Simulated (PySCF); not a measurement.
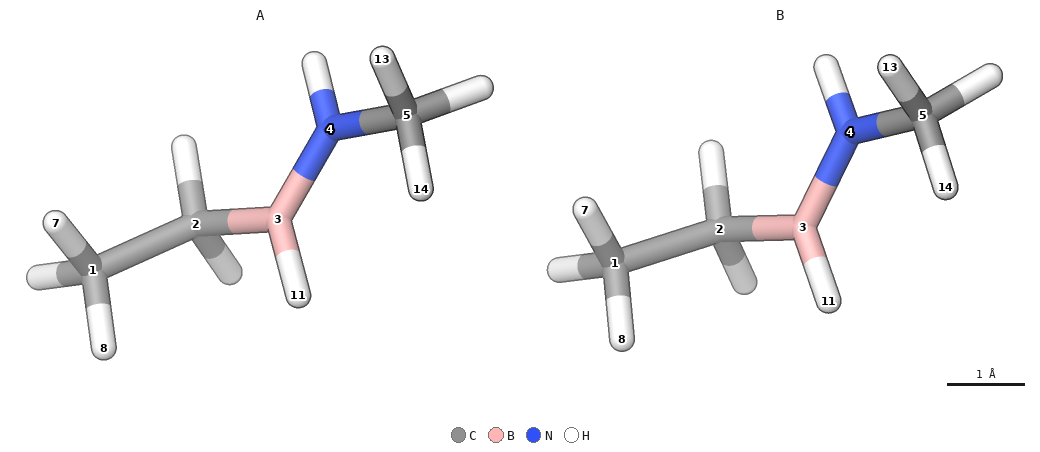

Two geometries of C₃H₁₀BN, drawn at one scale. One is the start of a relaxation, the other its converged end. Style: stick. Shown from a free direction.

Computed with PBE0-D3(BJ)/def2-SVP geometry optimisation, gas phase in PySCF. 

Q: Which one is relaxed?

A: Structure A is the relaxed one. The start comes from GFN2-xTB. Its atoms were then displaced at random by about 0.01 Å. The largest move after the best rigid fit is that of an H atom, 0.22 Å. Largest moves by element: H 0.22 Å, B 0.13 Å, C 0.12 Å, N 0.05 Å. Among the contacts that change: B–H 1.158 → 1.217 Å, C–H 1.064 → 1.102 Å, B–N 1.425 → 1.393 Å, C–N 1.415 → 1.440 Å. Among the angles between lasting bonds that change: H–C–H 110.3° → 106.9°, C–C–H 109.2° → 112.3°, B–C–H 109.8° → 107.0°. The energy falls by 4.44 kcal/mol in 11 geometry steps. Cost: 58 s on 1 thread of Arm Neoverse V1 (shared host).
